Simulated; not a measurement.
# BCl2H: molecular dynamics

Aim: follow the molecule's vibrations and see whether its bonds hold. The start is relaxed first. Runs: 250 steps of 0.25 fs under a Nosé-Hoover thermostat at 100 K; 250 steps of 0.5 fs under a Langevin thermostat at 50 K. SMILES of the start: ClBCl.

All numbers below are computed with an electronic-structure code (RKS B3LYP/def2-SVP).

## 1. The starting structure

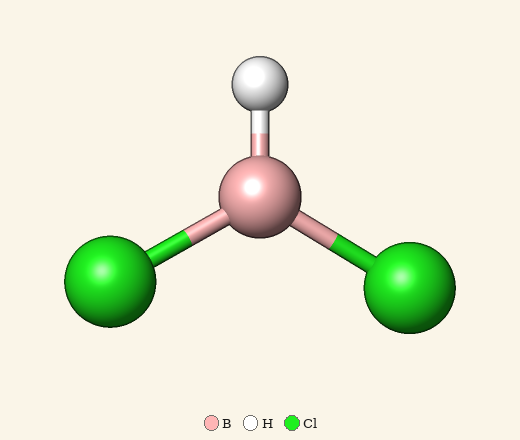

The starting structure, seen from a chosen angle (boron pink, hydrogen white, chlorine green).

As a file:

```xyz
4

B     0.0000    0.0000    0.0000
H     0.0000    0.0000    1.1900
Cl    1.6108    0.0000   -0.9300
Cl   -1.6108    0.0000   -0.9300
```

## 2. Preparing the start

Input file input.yaml:

```yaml
crystal:
  periodic: [false, false, false]
  atoms:
    - { symbol: B, position_ang: [0.0, 0.0, 0.0] }
    - { symbol: H, position_ang: [0.0, 0.0, 1.19] }
    - { symbol: Cl, position_ang: [1.6108, 0.0, -0.93] }
    - { symbol: Cl, position_ang: [-1.6108, 0.0, -0.93] }
basis:
  gaussian: { orbitals: def2-SVP }
hamiltonian:
  xc: b3lyp
relax:
  f_tol: 0.02
  max_steps: 40
output:
  orbitals: {}
```

Run with:

```
$ dft run input.yaml --threads 1 --pin off --max-ram 2048MiB --backend cpu --events-out ev --progress --plain --runs-dir out
```

Log, cut to the lines that bear on the results:

```text
Warning: RAYON_NUM_THREADS=1 ignored (pool sized by the plan → 1); use --threads N
[...]
Functional definition: B3LYP
[...]
560 factors; integrals over basis functions are off by at most 5.0e-4 eV
[...]
mean field -25732.07603994 eV, -945.6363526402 hartree, gradient 1.4e-5 eV, S^2 0.000000; 0 other end points of the search recorded, 0 dependent functions left out
[...]
reference -25732.07622895 eV, -945.6363595864 hartree; 20, 20 occupied and 35, 35 virtual orbitals, 560 factors
relax step   1: F+E_penalty+E_count = -25732.07603994 eV  Δ(F+E_penalty+E_count) = +0.000e0 eV  max|allowed force component| = 2.263e0 eV/Å  Δτ_max = 0.0000 Å  (25 SCF iters, accepted)
[...]
relax step   4: F+E_penalty+E_count = -25732.35380406 eV  Δ(F+E_penalty+E_count) = -2.160e-2 eV  max|allowed force component| = 6.286e-2 eV/Å  Δτ_max = 0.0262 Å  (29 SCF iters, accepted)
[...]
relax step   5: F+E_penalty+E_count = -25732.35415632 eV  Δ(F+E_penalty+E_count) = -3.523e-4 eV  max|allowed force component| = 4.120e-3 eV/Å  Δτ_max = 0.0052 Å  (23 SCF iters, accepted)
560 factors; integrals over basis functions are off by at most 5.1e-4 eV
mean field -25732.35415632 eV, -945.6465732288 hartree, gradient 7.5e-6 eV, S^2 0.000000; 1 other end points of the search recorded, 0 dependent functions left out
[...]
reference -25732.35434235 eV, -945.6465800651 hartree; 20, 20 occupied and 35, 35 virtual orbitals, 560 factors
Total energy: -25732.35434235 eV, -945.6465800651 hartree
Atom 0 at     0.000000     0.000000    -0.035701 Å, force     0.000000     0.000000    -0.000245 eV/Å
Atom 1 at    -0.000000    -0.000000     1.161524 Å, force    -0.000000    -0.000000     0.004120 eV/Å
Atom 2 at     1.519923    -0.000000    -0.897912 Å, force    -0.001132    -0.000000    -0.001937 eV/Å
Atom 3 at    -1.519923    -0.000000    -0.897912 Å, force     0.001132    -0.000000    -0.001937 eV/Å
Dipole moment:    -0.000000     0.000000     0.066905 e Å
```

Wall time 8.1 s (1 thread of Arm Neoverse V2, shared host); peak memory 0.1 GiB.

The steps of the relaxation:

```
step  energy from step 1 (eV)  largest force component (eV/Å)
   1                   0.0000                          2.2626
   2                  -0.2204                          1.2888
   3                  -0.2562                          1.0392
   4                  -0.2778                          0.0629
   5                  -0.2781                          0.0041
```

Step 1 is the start.

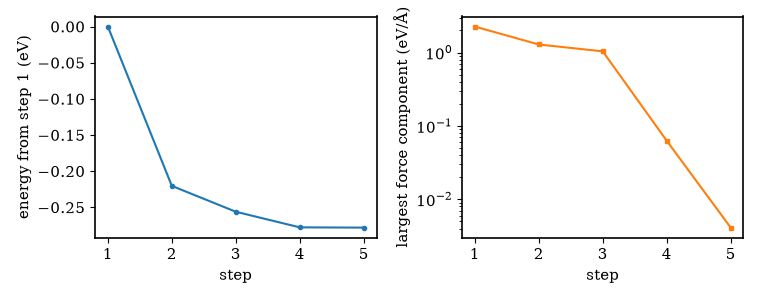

How energy and force went from step to step.

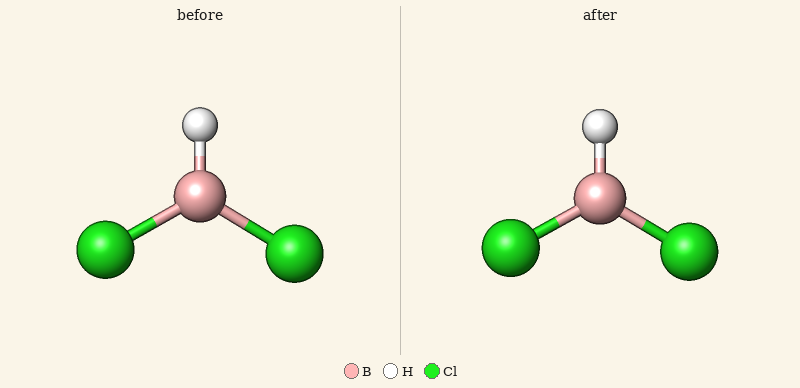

Before and after, at one scale.

After: Bond lengths: B1–H2 1.197 Å, B1–Cl3 1.747 Å, B1–Cl4 1.747 Å. Angles: H2–B1–Cl3 119.6°, H2–B1–Cl4 119.6°, Cl3–B1–Cl4 120.9°.

## 3. Run 1

250 steps of 0.25 fs under a Nosé-Hoover thermostat at 100 K, from the relaxed start.

Input file input.yaml:

```yaml
crystal:
  periodic: [false, false, false]
  atoms:
    - { symbol: B, position_ang: [0.0, 0.0, -0.035701] }
    - { symbol: H, position_ang: [0.0, 0.0, 1.161524] }
    - { symbol: Cl, position_ang: [1.519923, 0.0, -0.897912] }
    - { symbol: Cl, position_ang: [-1.519923, 0.0, -0.897912] }
basis:
  gaussian: { orbitals: def2-SVP }
hamiltonian:
  xc: b3lyp
md:
  timestep: 0.25
  n_steps: 250
  ensemble: nvt_nose_hoover
  temperature: 100.0
  initial_velocities: maxwell_boltzmann
  seed: 175111
  nose_hoover: { tau: 300.0, chain_length: 3 }
```

Run with:

```
$ dft run input.yaml --threads 1 --pin off --max-ram 2048MiB --backend cpu --events-out ev --progress --plain --runs-dir out
```

Log, cut to the lines that bear on the results:

```text
Warning: RAYON_NUM_THREADS=1 ignored (pool sized by the plan → 1); use --threads N
[...]
[... 1 set-up line as earlier in the session ...]
[...]
560 factors; integrals over basis functions are off by at most 5.1e-4 eV
[...]
mean field -25732.35415634 eV, -945.6465732295 hartree, gradient 4.6e-6 eV, S^2 0.000000; 0 other end points of the search recorded, 0 dependent functions left out
[...]
reference -25732.35434237 eV, -945.6465800658 hartree; 20, 20 occupied and 35, 35 virtual orbitals, 560 factors
md step     0: t =     0.00 fs  T =   100.0 K  F+E_penalty+E_count = -25732.35415634 eV  E_kin = 0.025852 eV  conserved = -25732.32830434 eV  (26 SCF iters)
[...]
md step    18: t =     4.50 fs  T =    48.6 K  F+E_penalty+E_count = -25732.34086157 eV  E_kin = 0.012568 eV  conserved = -25732.32829381 eV  (19 SCF iters)
[...]
md step    36: t =     9.00 fs  T =     7.4 K  F+E_penalty+E_count = -25732.33019507 eV  E_kin = 0.001909 eV  conserved = -25732.32828817 eV  (18 SCF iters)
[...]
md step    54: t =    13.50 fs  T =    50.8 K  F+E_penalty+E_count = -25732.34142453 eV  E_kin = 0.013131 eV  conserved = -25732.32829982 eV  (22 SCF iters)
[...]
md step    72: t =    18.00 fs  T =    73.6 K  F+E_penalty+E_count = -25732.34731463 eV  E_kin = 0.019035 eV  conserved = -25732.32829969 eV  (22 SCF iters)
md step    73: t =    18.25 fs  T =    74.1 K  F+E_penalty+E_count = -25732.34743082 eV  E_kin = 0.019152 eV  conserved = -25732.32830023 eV  (22 SCF iters)
md step    74: t =    18.50 fs  T =    74.3 K  F+E_penalty+E_count = -25732.34747893 eV  E_kin = 0.019201 eV  conserved = -25732.32830063 eV  (22 SCF iters)
```

## 4. The output, continued: dynamics from the start

The log, continued, cut to the lines that bear on the results:

```text
md step    75: t =    18.75 fs  T =    74.2 K  F+E_penalty+E_count = -25732.34745225 eV  E_kin = 0.019175 eV  conserved = -25732.32830086 eV  (25 SCF iters)
[...]
md step    99: t =    24.75 fs  T =    53.0 K  F+E_penalty+E_count = -25732.34196259 eV  E_kin = 0.013710 eV  conserved = -25732.32829758 eV  (22 SCF iters)
[...]
md step   123: t =    30.75 fs  T =    45.2 K  F+E_penalty+E_count = -25732.33991461 eV  E_kin = 0.011683 eV  conserved = -25732.32829878 eV  (22 SCF iters)
[...]
md step   147: t =    36.75 fs  T =    32.9 K  F+E_penalty+E_count = -25732.33671323 eV  E_kin = 0.008506 eV  conserved = -25732.32829433 eV  (19 SCF iters)
[...]
md step   169: t =    42.25 fs  T =    78.5 K  F+E_penalty+E_count = -25732.34848142 eV  E_kin = 0.020305 eV  conserved = -25732.32829798 eV  (22 SCF iters)
md step   170: t =    42.50 fs  T =    81.1 K  F+E_penalty+E_count = -25732.34914106 eV  E_kin = 0.020967 eV  conserved = -25732.32829898 eV  (22 SCF iters)
```

## 5. More of the same log: dynamics from the start

Output, continued, cut to the lines that bear on the results:

```text
md step   171: t =    42.75 fs  T =    83.5 K  F+E_penalty+E_count = -25732.34975166 eV  E_kin = 0.021579 eV  conserved = -25732.32829997 eV  (22 SCF iters)
[...]
md step   191: t =    47.75 fs  T =    57.9 K  F+E_penalty+E_count = -25732.34307761 eV  E_kin = 0.014961 eV  conserved = -25732.32829523 eV  (22 SCF iters)
[...]
md step   211: t =    52.75 fs  T =     5.8 K  F+E_penalty+E_count = -25732.32959539 eV  E_kin = 0.001505 eV  conserved = -25732.32828794 eV  (18 SCF iters)
[...]
md step   231: t =    57.75 fs  T =    58.2 K  F+E_penalty+E_count = -25732.34311950 eV  E_kin = 0.015043 eV  conserved = -25732.32829754 eV  (22 SCF iters)
[...]
md step   249: t =    62.25 fs  T =    84.9 K  F+E_penalty+E_count = -25732.34997967 eV  E_kin = 0.021960 eV  conserved = -25732.32830220 eV  (22 SCF iters)
[...]
md step   250: t =    62.50 fs  T =    83.6 K  F+E_penalty+E_count = -25732.34963257 eV  E_kin = 0.021617 eV  conserved = -25732.32830183 eV  (25 SCF iters)
Total energy: -25732.34981846 eV, -945.6464138152 hartree
Atom 0 at    -0.012016     0.002498    -0.040303 Å, force     0.495066    -0.064356     0.171489 eV/Å
Atom 1 at     0.010213    -0.011890     1.158580 Å, force    -0.072191     0.027287    -0.036561 eV/Å
Atom 2 at     1.519936     0.000107    -0.897985 Å, force    -0.120244     0.018906     0.024191 eV/Å
Atom 3 at    -1.516562    -0.000530    -0.896352 Å, force    -0.302631     0.018163    -0.159119 eV/Å
Dipole moment:    -0.028389     0.001880     0.062599 e Å
```

It took 4.7 min on 1 thread of Arm Neoverse V2, shared host; peak memory 0.1 GiB.

## 6. Frames and traces

The trajectory, every 13 steps (energies from step 0):

```
time (fs)  T (K)  potential energy change (meV/atom)  conserved energy change (meV/atom)
      0.0    100                                 0.0                                0.00
      3.2     66                                 2.2                                0.00
      6.5     26                                 4.8                                0.00
      9.8      9                                 5.9                                0.00
     13.0     46                                 3.5                                0.00
     16.2     66                                 2.2                                0.00
     19.5     72                                 1.8                                0.00
     22.8     53                                 3.1                                0.00
     26.0     52                                 3.1                                0.00
     29.2     45                                 3.6                                0.00
     32.5     38                                 4.0                                0.00
     35.8     28                                 4.7                                0.00
     39.0     48                                 3.4                                0.00
     42.2     79                                 1.4                                0.00
     45.5     85                                 1.0                                0.00
     48.8     45                                 3.6                                0.00
     52.0      9                                 6.0                                0.00
     55.2     25                                 4.9                                0.00
     58.5     66                                 2.2                                0.00
     61.8     86                                 0.9                                0.00
     62.5     84                                 1.1                                0.00
```

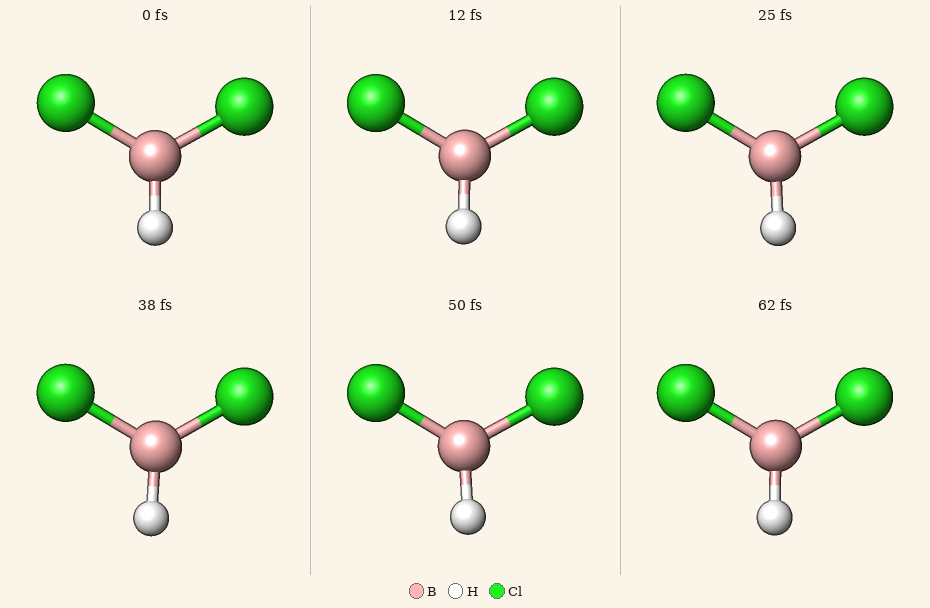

Six frames of the run, seen from a chosen angle. Sticks join atoms within a bonding distance in each frame.

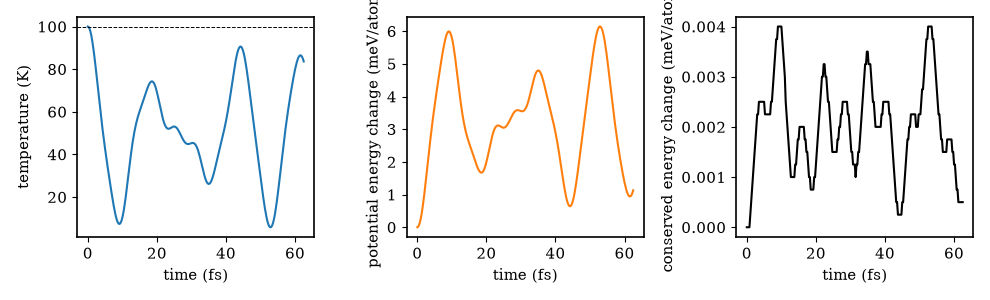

Traces against time; each panel has its own scale. The dashed line is the set temperature.

(Part 1 of 2 ends here.)
